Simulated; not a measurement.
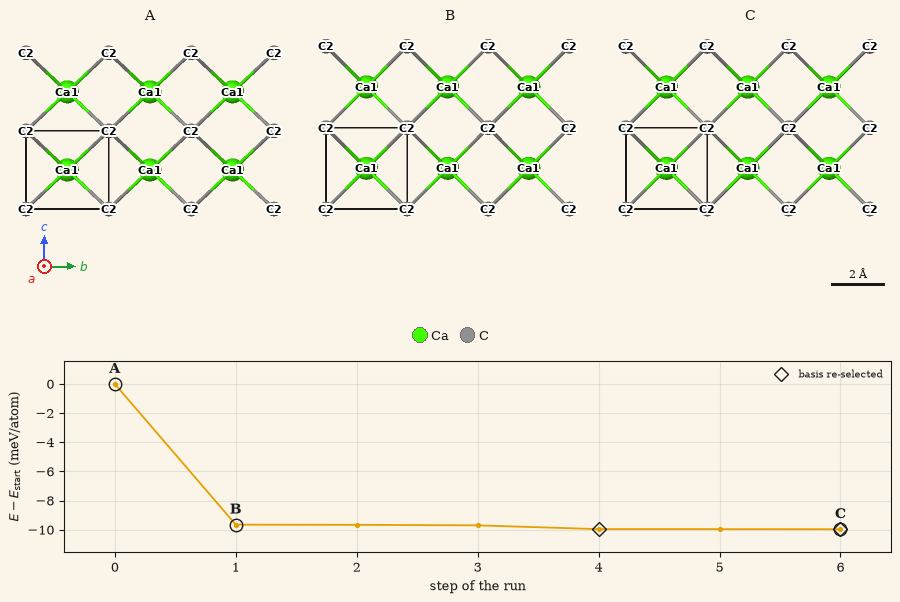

Frames of a relaxation of solid CaC (a generated structure, set up in P4/mmm), marked on the history of the run. The picture is a ball-and-stick view of the cell of the calculation, repeated 1 × 3 × 2 with one cell outlined, seen along the a axis.

Theory: DFT PBE, scalar-relativistic, plane waves, PAW. Settings: plane-wave cutoff 420 eV; k-point mesh 18 × 18 × 18; occupations gaussian; smearing width 0.1 eV; no spin polarisation; cell and atoms relaxed; force threshold 0.01 eV/Å; at most 80 steps.

Question: What happens along the run?

Answer: After 4 accepted moves (6 points after the start) the energy has fallen by 10.0 meV per atom. All forces vanish by symmetry, so only the cell relaxes. Pressure: 0.29 GPa at the start and 0.00 GPa at the end. At 2 points the geometry stayed and the basis and grid were re-selected for the new cell (energy shift of 0.3 meV per atom at most each time). No atom moves by more than 0.005 Å relative to the cell. Cell: a = b 3.174 → 3.120 Å (−1.7 %), c 2.998 → 3.120 Å (+4.1 %). Volume +0.5 %. Among the contacts that change: Ca1–Ca1 2.998 → 3.120 Å, Ca1–Ca1 (another image) 3.174 → 3.120 Å. The space group (tolerance 0.01 Å) goes from P4/mmm (No. 123) to Pm-3m (No. 221). The run took 26 s on 1 thread of AMD EPYC 9R45 96-Core Processor (Zen 5), on a shared host, peak memory 0.54 GiB. Energy changes below include the shifts from bases selected anew. From step 0 to 1: volume +0.3 %, energy −9.6 meV per atom. From step 1 to 6: volume +0.2 %, energy −0.3 meV per atom.
